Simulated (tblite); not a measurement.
Frequency calculation of C₄H₁₆F₅N

- system: C₄H₁₆F₅N
- method: GFN2-xTB harmonic vibrations, gas phase (tblite 0.8.0)

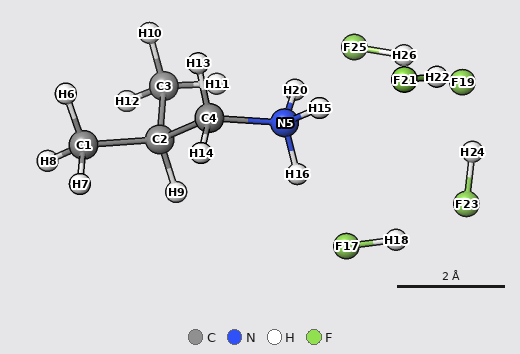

Figure 1. The structure as given in the input (ball-and-stick view, seen at a tilt; atoms are numbered from 1 in the order of the input). Bond lengths as drawn: C–C 1.53 Å, C–H 1.09 Å, C–N 1.47 Å, F–H 0.97 to 1.00 Å and H–N 1.03 to 1.04 Å.

**The input**
```
{"job": {"kind": "ir", "xc": "GFN2-xTB", "basis": "xTB"}, "charge": 0, "multiplicity": 1, "parts": [{"atoms": "0-15", "charge": 0, "multiplicity": 1}, {"atoms": "16-17", "charge": 0, "multiplicity": 1}, {"atoms": "18-19", "charge": 0, "multiplicity": 1}, {"atoms": "20-21", "charge": 0, "multiplicity": 1}, {"atoms": "22-23", "charge": 0, "multiplicity": 1}, {"atoms": "24-25", "charge": 0, "multiplicity": 1}]}
C     -1.543748    -1.655517    -0.227314
C     -0.623247    -0.440269    -0.150737
C     -1.337786     0.730730     0.519987
C      0.648904    -0.817206     0.613200
N      1.650050     0.257518     0.533929
H     -1.831292    -1.977950     0.770442
H     -1.051154    -2.484085    -0.729883
H     -2.446205    -1.410333    -0.779537
H     -0.340709    -0.151048    -1.168212
H     -1.597205     0.480564     1.546258
H     -0.732941     1.633204     0.525189
H     -2.256023     0.958192    -0.013741
H      0.410674    -1.000103     1.662977
H      1.080069    -1.727364     0.191638
H      2.520817     0.038545     1.051326
H      1.906365     0.454935    -0.448748
F      2.648127     1.223505    -1.837229
H      3.287731     1.939382    -1.709527
F      3.872167     2.888278     1.314599
H      1.283053     1.140855     0.935531
F      3.993037     0.576834     1.823206
H      4.108444     1.552125     1.720310
F      4.151542     2.945045    -1.011381
H      4.133599     3.030768    -0.013025
F      1.516895     2.774859     1.513202
H      2.479804     2.997464     1.518736
```

The first line tells a small driver script what to run in tblite; the rest is the geometry in Å.

Run on 1 CPU thread, shared host.

Launch command:
```bash
OMP_NUM_THREADS=1 python <driver script> task.json out
```

**Output**
```
mode    cm-1     km/mol
  1      27.4      0.17
  2      33.2      0.22
  3      40.8      0.07
  4      49.3      4.72
  5      53.7      1.21
  6      59.9      2.20
  7      64.4      4.62
  8      71.2      3.50
  9     109.3      0.86
 10     179.0      4.30
 11     199.1      1.87
 12     220.6     30.41
 13     225.9      2.37
 14     245.4     16.38
 15     293.2      6.33
 16     317.8     80.05
 17     340.0     30.20
 18     372.3     19.93
 19     383.2      2.86
 20     397.3     55.80
 21     416.5     18.60
 22     436.2      3.73
 23     483.4     21.49
 24     718.3    126.21
 25     752.9      0.92
 26     787.0    543.27
 27     810.3    457.02
 28     838.3     17.41
 29     851.2    637.75
 30     876.4     38.12
 31     931.1    208.35
 32     952.1     24.23
 33     963.1    345.43
 34     972.0    476.51
 35     984.4      9.96
 36     992.3     22.00
 37    1025.8     11.16
 38    1046.8    555.32
 39    1091.2      2.04
 40    1163.7      1.41
 41    1187.2      1.84
 42    1191.3      1.22
 43    1251.5      8.31
 44    1297.3      2.32
 45    1327.8      5.15
 46    1350.3      3.05
 47    1413.7     43.05
 48    1416.6    127.24
 49    1423.3     69.54
 50    1437.7     80.78
 51    1446.9    321.17
 52    1468.7     61.85
 53    1489.3      8.10
 54    1498.4      5.47
 55    1499.7      6.39
 56    1512.3     14.33
 57    2384.1   1895.15
 58    2575.8    975.87
 59    2947.3     26.98
 60    2952.2   2097.90
 61    2998.1     38.45
 62    3005.3     33.53
 63    3038.6      1.70
 64    3043.2     45.43
 65    3044.3     50.08
 66    3054.0     26.13
 67    3059.9     79.47
 68    3064.3   1034.35
 69    3065.7     79.83
 70    3081.1    857.31
 71    3140.8   1027.97
 72    3194.3    126.39
```

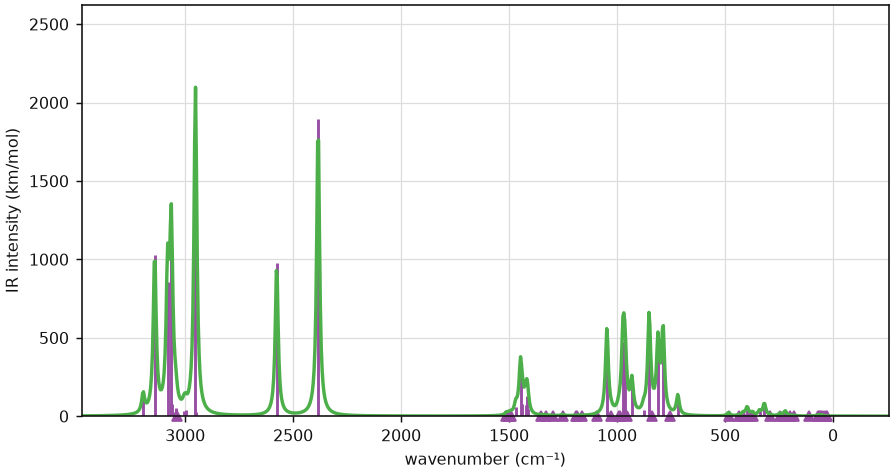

Figure 2. Harmonic infrared spectrum, unscaled: sticks (degenerate modes added up, dark ones marked on the axis) with a Lorentzian envelope of 16 cm⁻¹ full width, scaled to the tallest stick. 72 modes from 27 to 3194 cm⁻¹, none imaginary. The strongest line is at 2952 cm⁻¹ (2098 km/mol).

**Results in brief**

| quantity | value |
| --- | --- |
| outcome | converged |
| wall time | 1.3 s |
| peak memory | 0.19 GiB |

Hardware: one thread of Intel Xeon 6975P-C. The machine was shared with other jobs.
